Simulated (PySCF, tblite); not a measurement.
# C₅H₁₂GeN₂Si: geometry, infrared bands and NMR shifts

Aim: predict the infrared bands and NMR shifts of C₅H₁₂GeN₂Si (`C[Si@@H]([GeH2][NH2])n1cccc1`).

Programs: tblite 0.8.0 and PySCF 2.14.0, with density-fitted response routines of our own. Each step states its level of theory. These are calculated values for one molecule in the gas phase, unless marked as measured. Atoms count from 0, in the outputs and in this text.

## Step 1: The starting structure

21 atoms, charge 0, multiplicity 1; geometry from: force field or distance geometry start.

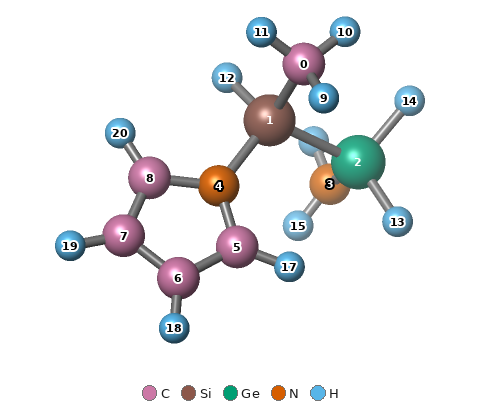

The starting geometry (carbon pink, silicon brown, germanium teal, nitrogen orange, hydrogen blue), atoms numbered; sticks join atoms by distance.

## Step 2: Relaxing the molecule with GFN2-xTB

Job settings and geometry (Å):

```
{"job": {"kind": "relax", "xc": "GFN2-xTB", "basis": "xTB"}, "charge": 0, "multiplicity": 1}
C     -1.060500    -2.140700    -0.821300
Si    -0.785800    -0.309700    -0.562100
Ge    -2.149000     0.430400     1.112700
N     -2.520300     2.263700     0.930000
N      0.951700    -0.042200    -0.227200
C      1.612800    -0.072300     0.931100
C      2.938200     0.208000     0.647100
C      3.083100     0.411200    -0.700100
C      1.833600     0.245900    -1.237000
H     -0.512000    -2.682800    -0.007000
H     -2.162800    -2.320100    -0.780600
H     -0.675400    -2.372800    -1.812000
H     -1.170900     0.376000    -1.798800
H     -1.648100     0.059800     2.537900
H     -3.546100    -0.263600     0.886400
H     -1.668100     2.803900     1.110400
H     -3.030100     2.447800     0.061100
H      1.162900    -0.285700     1.904300
H      3.758400     0.267500     1.347500
H      4.009400     0.646100    -1.232800
H      1.569900     0.346500    -2.290000
```

The run is started by

```
$ OMP_NUM_THREADS=1 python probes_run.py task.json out
```

One launch serves the whole session: the jobs run in the order shown.

What it wrote:

```text
step      E/eV     max force
  0    -716.17120    2.536
  1    -716.38685    0.960
  2    -716.47396    0.671
  3    -716.57056    0.617
  4    -716.59644    0.466
  5    -716.62278    0.383
  6    -716.63873    0.410
  7    -716.66024    0.471
  8    -716.68029    0.444
  9    -716.69342    0.245
 10    -716.70050    0.180
 11    -716.70566    0.211
 12    -716.71200    0.265
 13    -716.71837    0.211
 14    -716.72178    0.100
 15    -716.72357    0.091
 16    -716.72492    0.109
 17    -716.72617    0.093
 18    -716.72732    0.082
 19    -716.72855    0.077
 20    -716.73021    0.135
 21    -716.73243    0.163
 22    -716.73466    0.127
 23    -716.73627    0.093
 24    -716.73742    0.080
 25    -716.73861    0.087
 26    -716.74006    0.099
 27    -716.74156    0.075
 28    -716.74285    0.096
 29    -716.74402    0.092
 30    -716.74522    0.094
 31    -716.74631    0.081
 32    -716.74705    0.053
 33    -716.74749    0.047
 34    -716.74788    0.048
 35    -716.74836    0.056
 36    -716.74895    0.051
 37    -716.74957    0.056
 38    -716.75008    0.040
 39    -716.75049    0.043
 40    -716.75088    0.046
 41    -716.75131    0.070
 42    -716.75178    0.075
 43    -716.75219    0.050
 44    -716.75246    0.034
 45    -716.75265    0.030
 46    -716.75284    0.048
 47    -716.75305    0.048
 48    -716.75324    0.030
 49    -716.75342    0.034
 50    -716.75361    0.038
 51    -716.75382    0.049
 52    -716.75406    0.046
 53    -716.75428    0.037
 54    -716.75446    0.029
 55    -716.75464    0.032
 56    -716.75482    0.032
 57    -716.75499    0.030
 58    -716.75513    0.034
 59    -716.75527    0.031
 60    -716.75541    0.027
 61    -716.75555    0.026
 62    -716.75566    0.023
 63    -716.75576    0.025
 64    -716.75590    0.031
 65    -716.75609    0.039
 66    -716.75628    0.035
 67    -716.75641    0.021
 68    -716.75651    0.027
 69    -716.75661    0.027
 70    -716.75673    0.029
 71    -716.75691    0.029
 72    -716.75712    0.041
 73    -716.75736    0.045
 74    -716.75758    0.034
 75    -716.75773    0.028
 76    -716.75783    0.026
 77    -716.75794    0.030
 78    -716.75811    0.050
 79    -716.75838    0.073
 80    -716.75875    0.079
 81    -716.75915    0.057
 82    -716.75951    0.042
 83    -716.75980    0.054
 84    -716.76011    0.085
 85    -716.76053    0.062
 86    -716.76138    0.059
 87    -716.76178    0.059
 88    -716.76254    0.079
 89    -716.76308    0.059
 90    -716.76335    0.052
 91    -716.76355    0.027
 92    -716.76368    0.029
 93    -716.76391    0.033
 94    -716.76409    0.033
 95    -716.76436    0.033
 96    -716.76457    0.024
 97    -716.76474    0.030
 98    -716.76489    0.034
 99    -716.76511    0.059
100    -716.76543    0.057
101    -716.76586    0.040
102    -716.76608    0.032
103    -716.76622    0.032
104    -716.76646    0.041
105    -716.76679    0.060
106    -716.76713    0.061
107    -716.76743    0.048
108    -716.76768    0.041
109    -716.76793    0.041
110    -716.76847    0.064
111    -716.76905    0.071
112    -716.76984    0.052
113    -716.77042    0.053
114    -716.77085    0.053
115    -716.77117    0.058
116    -716.77158    0.062
117    -716.77209    0.046
118    -716.77251    0.045
119    -716.77276    0.046
120    -716.77337    0.047
121    -716.77404    0.053
122    -716.77490    0.064
123    -716.77561    0.074
124    -716.77621    0.061
125    -716.77669    0.042
126    -716.77706    0.037
127    -716.77724    0.026
128    -716.77739    0.030
129    -716.77755    0.025
130    -716.77776    0.035
131    -716.77793    0.026
132    -716.77802    0.036
133    -716.77808    0.018
134    -716.77814    0.017
135    -716.77825    0.023
136    -716.77834    0.027
137    -716.77848    0.029
138    -716.77861    0.022
139    -716.77876    0.025
140    -716.77892    0.033
141    -716.77909    0.038
142    -716.77929    0.040
143    -716.77952    0.035
144    -716.77976    0.033
145    -716.78005    0.043
146    -716.78039    0.067
147    -716.78073    0.071
148    -716.78111    0.055
149    -716.78147    0.029
150    -716.78171    0.026
151    -716.78186    0.034
152    -716.78204    0.037
153    -716.78223    0.031
154    -716.78243    0.031
155    -716.78258    0.028
156    -716.78267    0.027
157    -716.78275    0.022
158    -716.78284    0.021
159    -716.78293    0.025
160    -716.78301    0.020
161    -716.78307    0.017
162    -716.78312    0.014
163    -716.78315    0.013
164    -716.78317    0.008
```

The steps of the relaxation: (not every step is listed)

```tsv
step	energy from step 0 (eV)	largest force (eV/Å)
0	0.0000	2.5363
1	-0.2156	0.9603
2	-0.3028	0.6705
3	-0.3994	0.6168
4	-0.4252	0.4661
5	-0.4516	0.3833
6	-0.4675	0.4102
7	-0.4890	0.4712
8	-0.5091	0.4437
23	-0.5651	0.0927
38	-0.5789	0.0404
53	-0.5831	0.0366
68	-0.5853	0.0268
83	-0.5886	0.0542
98	-0.5937	0.0336
113	-0.5992	0.0526
128	-0.6062	0.0302
143	-0.6083	0.0350
158	-0.6116	0.0214
159	-0.6117	0.0251
160	-0.6118	0.0203
161	-0.6119	0.0167
162	-0.6119	0.0138
163	-0.6119	0.0128
164	-0.6120	0.0081
```

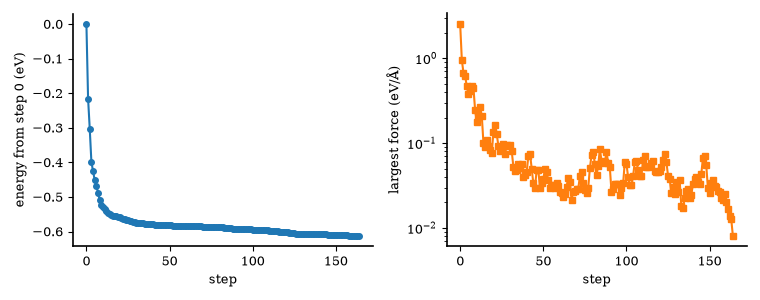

Energy and largest force along the relaxation.

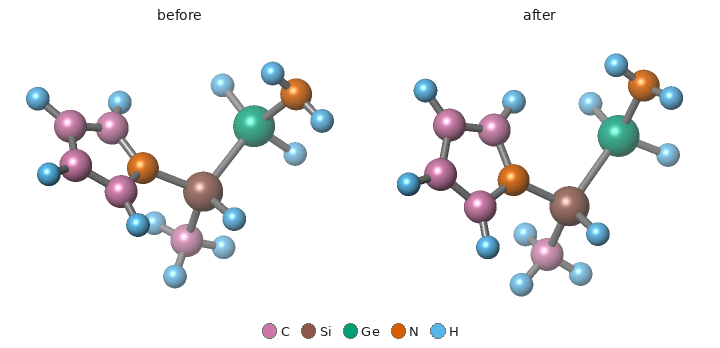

Before and after, at one scale.

Close pairs (by a distance rule), those that changed most:

```tsv
bond	before (Å)	after (Å)	change (Å)
Si1–Ge2	2.283	2.360	+0.077
Ge2–H14	1.576	1.510	-0.066
Ge2–N3	1.879	1.822	-0.057
C6–C7	1.370	1.416	+0.046
Ge2–H13	1.555	1.512	-0.043
N4–C5	1.334	1.369	+0.035
Si1–N4	1.790	1.755	-0.034
C0–H9	1.122	1.088	-0.034
```

The final coordinates are the input of the step that follows.

## Step 3: Infrared spectrum with GFN2-xTB

Job settings and geometry (Å):

```
{"job": {"kind": "ir", "xc": "GFN2-xTB", "basis": "xTB"}, "charge": 0, "multiplicity": 1}
C     -0.972706    -2.277493    -0.966308
Si    -0.839866    -0.396912    -0.739437
Ge    -2.161319     0.370994     1.058250
N     -2.169103     2.155882     1.426454
N      0.835498     0.013144    -0.414100
C      1.361780     0.422269     0.782155
C      2.703300     0.607995     0.650867
C      3.029247     0.299322    -0.691860
C      1.869967    -0.060621    -1.306687
H     -0.731877    -2.800312    -0.043402
H     -1.980255    -2.563077    -1.253978
H     -0.291868    -2.632367    -1.734877
H     -1.143921     0.295556    -2.005883
H     -1.845667    -0.243318     2.403418
H     -3.626940     0.077124     0.845154
H     -1.275036     2.558463     1.674697
H     -2.576794     2.744308     0.712494
H      0.728284     0.539895     1.643257
H      3.386696     0.925799     1.413961
H      4.004535     0.343844    -1.136123
H      1.687125    -0.363552    -2.318523
```

What it wrote:

```text
mode    cm-1     km/mol
  1      18.2      0.85
  2      50.7      0.09
  3      67.2      2.68
  4      94.7      1.77
  5     107.5      3.99
  6     112.3      0.63
  7     148.9      3.90
  8     176.4     46.94
  9     213.5      5.18
 10     215.1      4.01
 11     332.6     28.12
 12     377.9     13.59
 13     488.4     21.93
 14     566.6    417.56
 15     575.3      0.75
 16     582.0      4.96
 17     600.2    106.87
 18     618.4     41.02
 19     640.5     12.65
 20     659.8    176.24
 21     727.8    302.43
 22     754.7     58.34
 23     761.5      5.55
 24     778.6     15.46
 25     807.1     77.18
 26     817.8    154.75
 27     822.2      4.03
 28     831.5     99.76
 29     838.7      5.41
 30     839.4      0.16
 31     854.1    178.45
 32     925.6     14.93
 33    1074.6     31.79
 34    1083.1      2.19
 35    1097.9     35.59
 36    1193.5      8.15
 37    1251.2    197.07
 38    1327.1      4.04
 39    1362.3     13.97
 40    1404.5     30.28
 41    1470.0     80.67
 42    1470.5     62.71
 43    1473.1      4.39
 44    1509.9     27.02
 45    1566.4      0.40
 46    1879.5    424.85
 47    1948.6    597.38
 48    2148.3    362.63
 49    3019.9     16.77
 50    3034.4     14.93
 51    3040.3     23.36
 52    3109.6     35.81
 53    3150.8     10.45
 54    3159.3     62.23
 55    3168.6     39.33
 56    3412.2      3.64
 57    3434.8      3.43
```

Which atoms move in the most intense modes:

```tsv
cm⁻¹	km/mol	atoms
567	417.6	N3 56 %, H15 16 %, H16 13 %
660	176.2	H12 63 %
728	302.4	H13 28 %, H14 21 %, C0 13 %
854	178.4	H13 45 %, H14 43 %
1251	197.1	N4 42 %, C6 20 %, C7 19 %
1880	424.9	H13 67 %, H14 32 %
1949	597.4	H14 66 %, H13 32 %
2148	362.6	H12 97 %
```

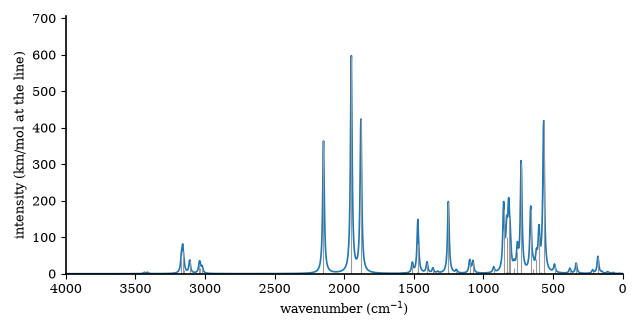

The infrared spectrum from these modes, unscaled. Lines are broadened to a width of 14 cm⁻¹ (Lorentzian).

## Step 4: Shielding tensors: PBE0/pcSseg-1

Same as in step 3 but for these lines:

```diff
@@ -1,2 +1,2 @@
-{"job": {"kind": "ir", "xc": "GFN2-xTB", "basis": "xTB"}, "charge": 0, "multiplicity": 1}
+{"job": {"kind": "nmr", "xc": "PBE0", "basis": "pcSseg-1"}, "charge": 0, "multiplicity": 1}
 C     -0.972706    -2.277493    -0.966308
```

Method: GIAO PBE0/pcSseg-1 NMR shielding, non-relativistic, gas phase.

What it wrote:

```text
coarse grid: 79632 points
cycle   1  E = -2672.6414181169  dE =  6.365e-01  |g| = 1.026e+00  |ddm| = 4.331e+00
cycle   2  E = -2672.5372770243  dE =  1.041e-01  |g| = 1.191e+00  |ddm| = 1.447e+00
cycle   3  E = -2672.7603445250  dE = -2.231e-01  |g| = 1.948e-01  |ddm| = 1.015e+00
cycle   4  E = -2672.7681527657  dE = -7.808e-03  |g| = 8.070e-02  |ddm| = 2.266e-01
cycle   5  E = -2672.7694296941  dE = -1.277e-03  |g| = 2.081e-02  |ddm| = 7.891e-02
cycle   6  E = -2672.7695189345  dE = -8.924e-05  |g| = 6.549e-03  |ddm| = 1.989e-02
cycle   7  E = -2672.7695283211  dE = -9.387e-06  |g| = 9.157e-04  |ddm| = 6.756e-03
final grid: 167456 points
cycle   8  E = -2672.7695329910  dE = -1.406e-08  |g| = 1.088e-03  |ddm| = 3.582e-03
cycle   9  E = -2672.7695326860  dE =  3.050e-07  |g| = 1.583e-03  |ddm| = 2.757e-03
cycle  10  E = -2672.7695332849  dE = -5.989e-07  |g| = 2.358e-04  |ddm| = 1.575e-03
cycle  11  E = -2672.7695332979  dE = -1.293e-08  |g| = 4.991e-05  |ddm| = 2.332e-04
cycle  12  E = -2672.7695332983  dE = -4.575e-10  |g| = 8.379e-06  |ddm| = 4.665e-05
converged SCF energy = -2672.7695332983

GIAO shielding tensors (ppm)
atom      isotropic    diamagn.    paramagn.     s11        s22        s33       span
  0 C      186.781     254.573     -67.792    175.160    189.199    195.984     20.824
  1 Si     366.894     882.612    -515.718    325.957    374.819    399.907     73.950
  2 Ge    1481.951    2759.471   -1277.519   1309.771   1445.465   1690.617    380.846
  3 N      277.360     322.350     -44.990    242.097    259.701    330.282     88.185
  4 N       92.118     330.536    -238.418      7.678     60.615    208.061    200.383
  5 C       59.652     253.297    -193.645    -21.261     69.262    130.954    152.214
  6 C       70.262     258.082    -187.820    -11.658     61.435    161.009    172.667
  7 C       68.022     258.963    -190.941    -15.463     58.833    160.695    176.158
  8 C       59.275     250.117    -190.843    -19.044     61.926    134.942    153.986
  9 H       31.338      31.785      -0.447     27.080     29.912     37.023      9.943
 10 H       31.799      29.460       2.339     26.862     29.047     39.488     12.626
 11 H       30.919      30.602       0.317     25.318     29.275     38.165     12.846
 12 H       26.215      30.724      -4.509     22.759     24.942     30.942      8.183
 13 H       26.735      30.726      -3.990     20.435     22.451     37.320     16.885
 14 H       27.084      29.624      -2.540     19.941     23.067     38.244     18.302
 15 H       32.170      34.407      -2.237     22.871     29.382     44.257     21.386
 16 H       32.365      32.180       0.185     23.758     27.923     45.415     21.656
 17 H       24.916      34.605      -9.689     20.085     24.882     29.779      9.694
 18 H       25.185      32.396      -7.211     22.495     25.368     27.692      5.197
 19 H       25.022      31.501      -6.479     22.466     25.414     27.186      4.720
 20 H       24.930      31.192      -6.262     21.013     25.233     28.543      7.530
```

Wall time 1.9 min (1 thread of Arm Neoverse N1, shared host); peak memory 1.2 GiB.

The references, computed at this level on geometries of the same kind, shield at (ppm): 1H TMS 31.72, 13C TMS 186.9, 29Si TMS 349.2, 15N NH3 267.7, 73Ge GeMe4 1331. Their shielding less the atom's gives the shift. The references are single molecules in the gas phase, so shifts against H2O, NH3, PH3, H3PO4 or CFCl3 are not on the usual liquid scales and can be off by tens of ppm. Atoms listed in one row are averaged.

```tsv
atoms	environment	σ (ppm)	δ (ppm)
C5, C8	aromatic CH next to a ring nitrogen	59.5	127.5
C6, C7	aromatic CH	69.1	117.8
C0	methyl carbon bonded to Si	186.8	0.1
H17, H20	hydrogen on an aromatic CH next to a ring nitrogen	24.92	6.79
H18, H19	hydrogen on an aromatic CH	25.10	6.61
H12	hydrogen on a silicon bonded to C, Ge, N	26.21	5.50
H13	hydrogen on a germanium bonded to N, Si	26.74	4.98
H14	hydrogen on a germanium bonded to N, Si	27.08	4.63
H9, H10, H11	hydrogen on a methyl carbon bonded to Si	31.35	0.36
H15, H16	hydrogen on a nitrogen bonded to Ge	32.27	-0.55
Si1	silicon bonded to C, Ge, N, H	366.9	-17.7
Ge2	germanium bonded to N, Si, 2 H	1482	-151
N4	pyrrole-type ring nitrogen	92.1	175.6
N3	nitrogen bonded to Ge, 2 H	277.4	-9.6
```

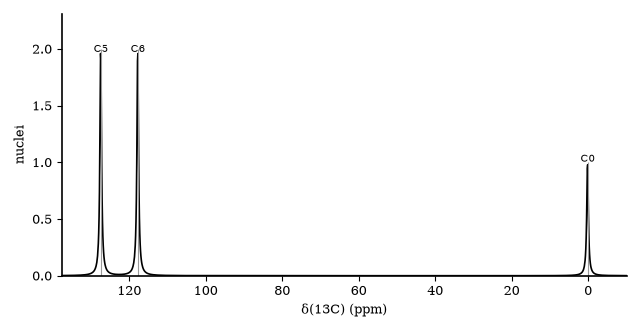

13C lines at the computed shifts, without couplings. Lines are broadened to a width of 0.51 ppm (Lorentzian).

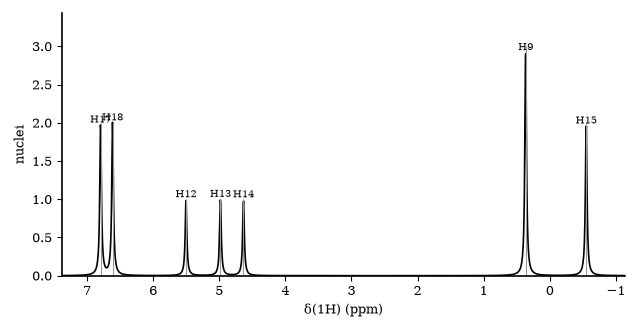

1H lines at the computed shifts, without couplings. Lines are broadened to a width of 0.03 ppm (Lorentzian).

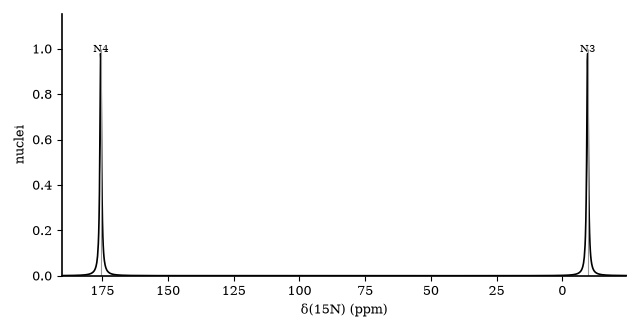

15N lines at the computed shifts, without couplings. Lines are broadened to a width of 0.74 ppm (Lorentzian).

The run also stored atomic charges by several schemes (e):

```tsv
atoms	Mulliken	IAO	Hirshfeld	ESP fit
C0	-0.62	-0.72	-0.21	-0.47
Si1	0.82	0.74	0.33	0.35
Ge2	0.10	0.47	0.28	0.31
N3	-0.66	-0.79	-0.32	-0.87
N4	-0.71	-0.34	-0.11	0.15
C5, C8	0.13	-0.12	-0.04	-0.35
C6, C7	-0.16	-0.22	-0.10	-0.19
```

Hirshfeld charges:

C0 -0.21; Si1 0.33; Ge2 0.28; N3 -0.32; N4 -0.11; C5 -0.04; C6 -0.10; C7 -0.10; C8 -0.04; H9 0.05; H10 0.04; H11 0.05; H12 -0.08; H13 -0.07; H14 -0.07; H15 0.10; H16 0.11; H17 0.04; H18 0.05; H19 0.05; H20 0.05

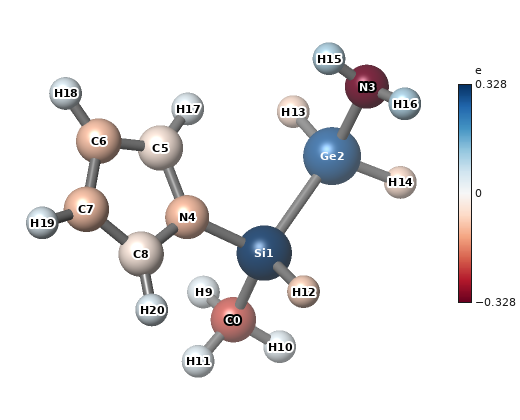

Hirshfeld charges, as colours on the atoms.

Mayer bond orders: C0–Si1 0.96, Si1–Ge2 0.88, Ge2–N3 0.94, Si1–N4 0.79, N4–C5 1.13, C5–C6 1.55, C6–C7 1.34, C7–C8 1.55, C8–N4 1.13.

Ring of atoms N4, C5, C6, C7, C8: NICS(0) -13.0, NICS(1) -11.0, NICS(1)zz -29.4 ppm (means of both faces).

## Step 5: What came out

```
                                                               quantity                                          value
                              strongest single infrared mode (GFN2-xTB)                          1949 cm⁻¹, 597 km/mol
                                           zero-point energy (GFN2-xTB)                                  97.5 kcal/mol
13C shifts against TMS (PBE0/pcSseg-1, means over atoms taken as alike)                          127.5, 117.8, 0.1 ppm
 1H shifts against TMS (PBE0/pcSseg-1, means over atoms taken as alike)  6.79, 6.61, 5.50, 4.98, 4.63, 0.36, -0.55 ppm
                                29Si shifts against TMS (PBE0/pcSseg-1)                                      -17.7 ppm
                              73Ge shifts against GeMe4 (PBE0/pcSseg-1)                                       -151 ppm
                                 15N shifts against NH3 (PBE0/pcSseg-1)                                175.6, -9.6 ppm
```

The optimisation took 164 steps and gained 0.612 eV; among the close pairs (by a distance rule), Si1–Ge2 changed most, from 2.283 to 2.360 Å. All 57 modes are real, so the xTB geometry is a minimum. The strongest single mode, at 1949 cm⁻¹, moves mainly H14. Unscaled tight-binding wavenumbers are off by several per cent, some by more. Its intensities can rank the bands wrongly. At PBE0/pcSseg-1: The largest span, 381 ppm, is at Ge2, where the paramagnetic term is -1278 ppm. NICS(1)zz of -29 ppm above the planar ring from N4 marks a diatropic (aromatic) ring current. Spin-orbit coupling is left out, which matters for shieldings and couplings at and beside the heavy atoms.
